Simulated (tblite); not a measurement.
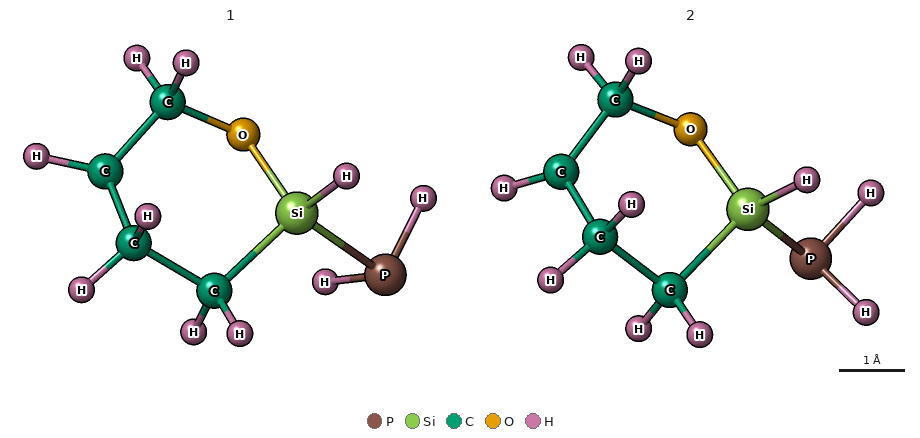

Two geometries of C4H10OPSi (multiplicity 2), drawn at one scale. One is the start of a relaxation, the other its converged end. Style: ball-and-stick. Shown at a tilt.

Method: tblite 0.8.0, GFN2-xTB geometry optimisation, gas phase. 

Q: Which one is relaxed?

A: Structure 2 is the relaxed one. The largest move after the best rigid fit is that of an H atom, 1.95 Å. Largest moves by element: H 1.95 Å, P 0.87 Å, Si 0.28 Å, O 0.21 Å, C 0.20 Å. Some distances before and after: C–Si 1.857 → 1.906 Å, O–Si 1.665 → 1.618 Å, H–P 1.410 → 1.381 Å, C–C 1.496 → 1.473 Å. Among the angles between lasting bonds that change: P–Si–O 108.6° → 103.1°, P–Si–H 110.4° → 115.9°, Si–O–C 117.2° → 122.1°. Among other motions, torsion angles change about P–Si by about 120°. After 207 geometry steps the energy has fallen by 0.254 eV. Cost: 1.3 s on 1 thread of Arm Neoverse V2 (shared host).
